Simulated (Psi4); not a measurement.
# r2SCAN/def2-TZVPPD (core potential) run of AgBr (silver bromide)

Aim: the vertical ionisation energy of AgBr (silver bromide) at r2SCAN/def2-TZVPPD (core potential), from 2 runs. 

The calculation is run with Psi4 1.11.

1 further run of the same task is left out (it didn't finish).

### Step 1. Starting point

AgBr has 2 atoms, charge 0, and is taken as a singlet. As SMILES, `[Br][Ag]`. Geometry: relaxed at PBE0-D4/def2-TZVP.

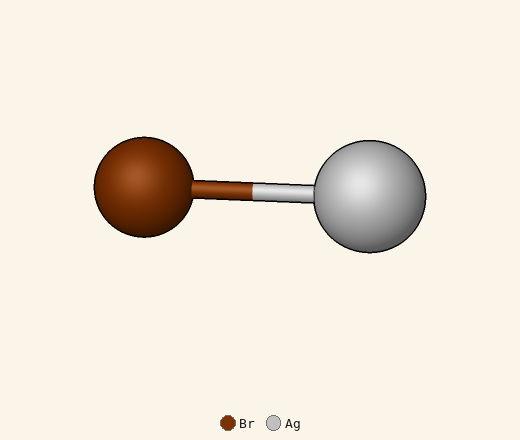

Viewed from a chosen angle; bromine brown, silver light grey.

### Step 2. The energy at r2SCAN/def2-TZVPPD (core potential)

calc.inp reads:

```
memory 1600 mb

molecule {
  0 1
  Br     1.96531517    -0.74341826     0.98095683
  Ag    -1.90956825     0.62965674    -0.97320895
  units au
  symmetry c1
}

set reference rks
set puream true
set e_convergence 1e-09
set d_convergence 1e-08
set scf_type pk
set dft_radial_points 99
set dft_spherical_points 590

E, wfn = energy('r2scan/def2-TZVPPD', return_wfn=True)
oeprop(wfn, 'MULLIKEN_CHARGES', 'MAYER_INDICES', 'QUADRUPOLE')
```

Launch:

```console
$ psi4 -i calc.inp -o calc.out -n 1
```

calc.out:

```text
[...]
    !!!  WARNING: ECP capability is in beta. Please check occupations closely.  !!!
[...]
  Running in c1 symmetry.
[...]
  Nuclear repulsion =  146.096271574154741
[...]
  Multiplicity = 1
[...]
  Nalpha       = 27
  Nbeta        = 27
[...]
    Number of basis functions: 113
[...]
   @RKS iter   1: -2720.71956488509022   -1.26903e+00   1.49251e-02 ADIIS/DIIS
[...]
   @RKS iter  12: -2721.21983619257071    0.00000e+00   5.68570e-09 DIIS
[...]
    Orbital Energies [Eh]
    ---------------------
    Doubly Occupied:
       1A   -482.182720     2A    -62.257160     3A    -56.037977
       4A    -56.035779     5A    -56.035779     6A     -8.589820
       7A     -6.393251     8A     -6.385557     9A     -6.385557
      10A     -3.714413    11A     -2.491443    12A     -2.489374
      13A     -2.489374    14A     -2.483740    15A     -2.483738
      16A     -2.313411    17A     -2.308646    18A     -2.308646
      19A     -0.684070    20A     -0.354839    21A     -0.332188
      22A     -0.332188    23A     -0.319717    24A     -0.319716
      25A     -0.259656    26A     -0.233984    27A     -0.233984
[...]
  @RKS Final Energy: -2721.21983619257071
   => Energetics <=
    Nuclear Repulsion Energy =            146.0962715741547413
    One-Electron Energy =               -4136.5135854361242309
    Two-Electron Energy =                1374.7486746369365846
    DFT Exchange-Correlation Energy =    -105.5511969675378054
    Empirical Dispersion Energy =           0.0000000000000000
    VV10 Nonlocal Energy =                  0.0000000000000000
    Total Energy =                      -2721.2198361925707104
[...]
 Multipole Moments:
 ------------------------------------------------------------------------------------
     Multipole            Electronic (a.u.)      Nuclear  (a.u.)        Total (a.u.)
 ------------------------------------------------------------------------------------
 L = 1.  Multiply by 2.5417464519 to convert [e a0] to [Debye]
 Dipole X            :         -0.0000000           -0.0000000           -0.0000000
 Dipole Y            :          0.0000000            0.0000000            0.0000000
 Dipole Z            :        -56.9720111           54.9240003           -2.0480108
 Magnitude           :                                                    2.0480108
 L = 2.  Multiply by 1.3450342976 to convert [e a0^2] to [Debye ang]
 Quadrupole XX       :        -28.2252363            0.0000000          -28.2252363
 Quadrupole XY       :         -0.0000000           -0.0000000           -0.0000000
[...]
  Mulliken Charges: (a.u.)
   Center  Symbol    Alpha    Beta     Spin     Total
       1    BR    17.63052 17.63052  0.00000 -0.26104
       2    AG     9.36948  9.36948  0.00000  0.26104
   Total alpha = 27.00000, Total beta = 27.00000, Total charge =  0.00000
  Mayer Bond Indices:
[...]
```

It took 25 s on 1 thread of Intel Xeon Platinum 8259CL at 2.50GHz (Skylake/Cascade Lake), shared host; peak memory 0.69 GiB.

### Step 3. The doublet cation, same level

input.inp reads:

```
memory 1600 MB

molecule {
  1 2
  Br     1.040000    -0.393400     0.519100
  Ag    -1.010500     0.333200    -0.515000
  units angstrom
  symmetry c1
}

set reference uks
set puream true
set e_convergence 1e-09
set d_convergence 1e-08
set scf_type pk
set dft_radial_points 99
set dft_spherical_points 590
set maxiter 100

energy_value, wavefunction = energy("r2scan/def2-TZVPPD", return_wfn=True)
oeprop(wavefunction, "QUADRUPOLE", "MAYER_INDICES", "MULLIKEN_CHARGES")
print_variables()
```

Launch:

```console
$ psi4 -i input.inp -o input.out -n 1
```

input.out (excerpt; [...] marks lines left out):

```text
[...]
    !!!  WARNING: ECP capability is in beta. Please check occupations closely.  !!!
[...]
  Running in c1 symmetry.
[...]
  Nuclear repulsion =  146.096271453282725
[...]
  Multiplicity = 2
[...]
  Nalpha       = 27
  Nbeta        = 26
[...]
    Number of basis functions: 113
[...]
   @UKS iter   1: -2720.18264262522462   -7.37709e-01   1.55638e-02 DIIS/ADIIS
[...]
   @UKS iter  14: -2720.86570669387447   -6.68479e-11   9.66579e-09 DIIS
[...]
   @S^2 Observed:                7.548622659E-01
[...]
  @UKS Final Energy: -2720.86570669387447
   => Energetics <=
    Nuclear Repulsion Energy =            146.0962714532827249
    One-Electron Energy =               -4121.0619588772242423
    Two-Electron Energy =                1359.3870794181543715
    DFT Exchange-Correlation Energy =    -105.2870986880871271
    Empirical Dispersion Energy =           0.0000000000000000
    VV10 Nonlocal Energy =                  0.0000000000000000
    Total Energy =                      -2720.8657066938744720
[...]
 Multipole Moments:
 ------------------------------------------------------------------------------------
     Multipole            Electronic (a.u.)      Nuclear  (a.u.)        Total (a.u.)
 ------------------------------------------------------------------------------------
 L = 1.  Multiply by 2.5417464519 to convert [e a0] to [Debye]
 Dipole X            :          0.0000000           -0.0000000            0.0000000
 Dipole Y            :         -0.0000015           -0.0000000           -0.0000015
 Dipole Z            :        -55.8271745           54.9240003           -0.9031742
 Magnitude           :                                                    0.9031742
 L = 2.  Multiply by 1.3450342976 to convert [e a0^2] to [Debye ang]
 Quadrupole XX       :        -25.0311763            0.0000000          -25.0311763
 Quadrupole XY       :         -0.0095539            0.0000000           -0.0095539
[...]
  Mulliken Charges: (a.u.)
   Center  Symbol    Alpha    Beta     Spin     Total
       1    BR    17.77835 16.82921  0.94914  0.39244
       2    AG     9.22165  9.17079  0.05086  0.60756
   Total alpha = 27.00000, Total beta = 26.00000, Total charge =  1.00000
  Mayer Bond Indices:
  Total Bond Index:
  Irrep: 1 Size: 2 x 2
                 1                   2
[...]
```

Wall time 36 s (1 thread of Intel Xeon Platinum 8259CL at 2.50GHz (Skylake/Cascade Lake), shared host); peak memory 0.69 GiB.

### Step 4. Outcome

Level: r2SCAN/def2-TZVPPD (core potential).

| quantity | value |
| --- | --- |
| singlet AgBr: total energy | -2721.21984 Eh |
| singlet AgBr: dipole moment | 5.21 D |
| singlet AgBr: HOMO energy | -6.37 eV |
| singlet AgBr: LUMO energy | -3.78 eV |
| singlet AgBr: HOMO–LUMO gap | 2.59 eV |
| doublet cation: total energy | -2720.86571 Eh |
| doublet cation: HOMO energy (highest over α and β) | -13.52 eV |
| doublet cation: LUMO energy (lowest over α and β) | -12.82 eV |
| doublet cation: ⟨S²⟩ | 0.755 |
| vertical ionisation energy (to the doublet cation) | 9.636 eV |

Removing an electron at fixed nuclei costs 9.64 eV (222 kcal/mol). −ε(HOMO) before ionisation, 6.37 eV, is 3.27 eV below this ionisation energy.
